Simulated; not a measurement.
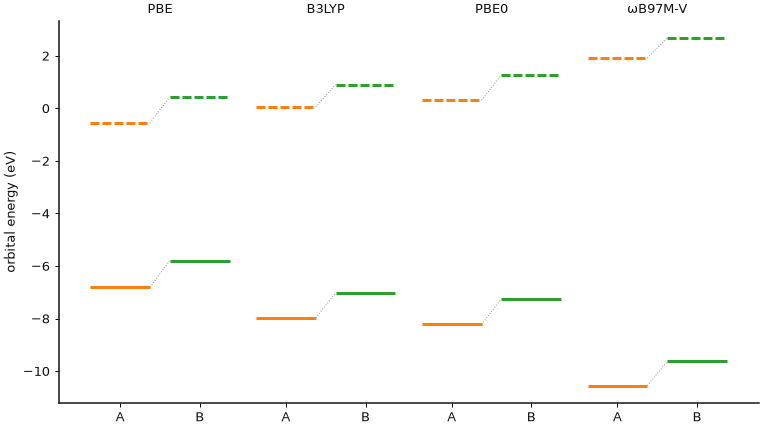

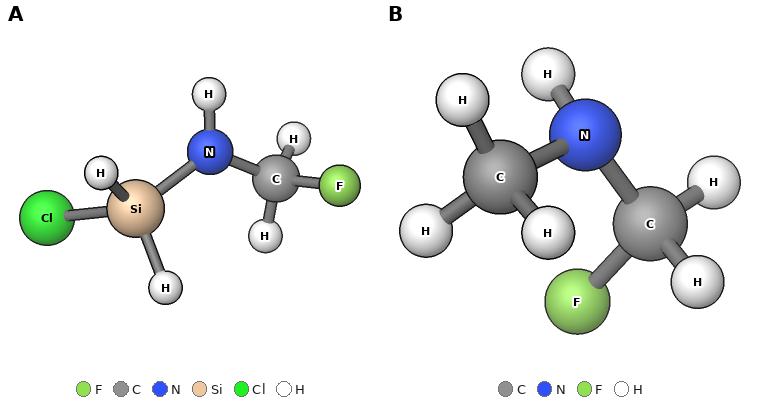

One change: A, CH₅ClFNSi (SMILES FCN[SiH2]Cl), becomes B, C₂H₆FN (SMILES CNCF). SiH₂Cl (bound through Si) on N is replaced by CH₃. HOMO (solid) and LUMO (dashed) computed in def2-TZVPP at PBE0-D4/def2-TZVP geometries, both minima by their frequencies, gas phase. Empty levels above zero depend strongly on the basis.

Question: What does the change do to HOMO and LUMO?

Answer: PBE: the HOMO rises by 1.01 eV, the LUMO rises by 0.98 eV, and the separation goes from 6.26 to 6.23 eV. B3LYP: the HOMO rises by 0.94 eV, the LUMO rises by 0.85 eV, and the separation goes from 8.03 to 7.93 eV. PBE0: the HOMO rises by 0.97 eV, the LUMO rises by 0.96 eV, and the separation goes from 8.53 to 8.52 eV. ωB97M-V: the HOMO rises by 0.92 eV, the LUMO rises by 0.76 eV, and the separation goes from 12.47 to 12.31 eV.

Question: Do the functionals agree on the effect?

Answer: They agree on the direction for both levels; the HOMO shift lies between 0.92 and 1.01 eV and the LUMO shift between 0.76 and 0.98 eV, while the separations themselves differ by up to 6.2 eV between functionals.

Known limits of this run: one conformer of each flexible molecule.
